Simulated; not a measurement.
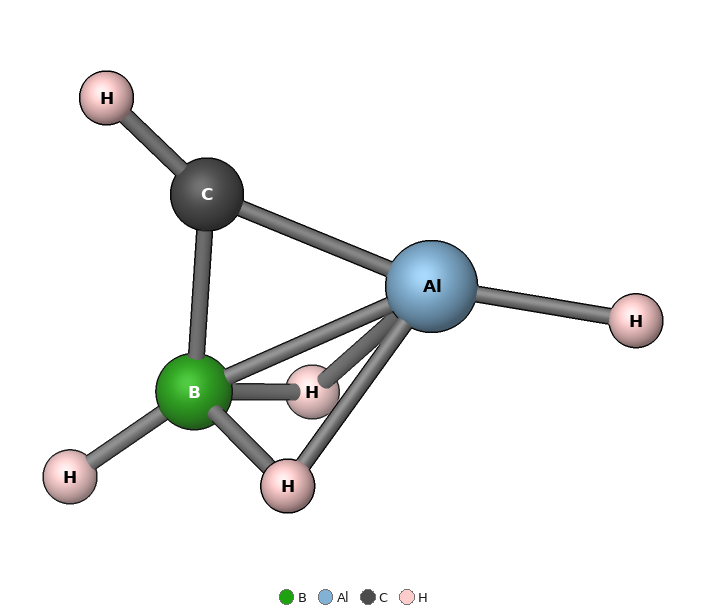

The species is neutral and a spin doublet. The computed structure is the end point of a PBE0-D4/def2-TZVP optimisation. No frequency run is at hand to confirm it as a minimum. Method: UKS PBE0-D4/def2-TZVPP.

Computed properties:

The species is CH₅AlB.
- HOMO energy (Kohn–Sham orbital): −5.93 eV
- ⟨S²⟩ of the determinant: 0.756
- dispersion correction: −10.1 kJ/mol

The PBE0-D4/def2-TZVPP run behind this (8 atoms in its input) took 7 s of wall time on 2 threads of Intel Xeon Platinum 8175M. The host was shared, so the time is rough. The program was a development build.
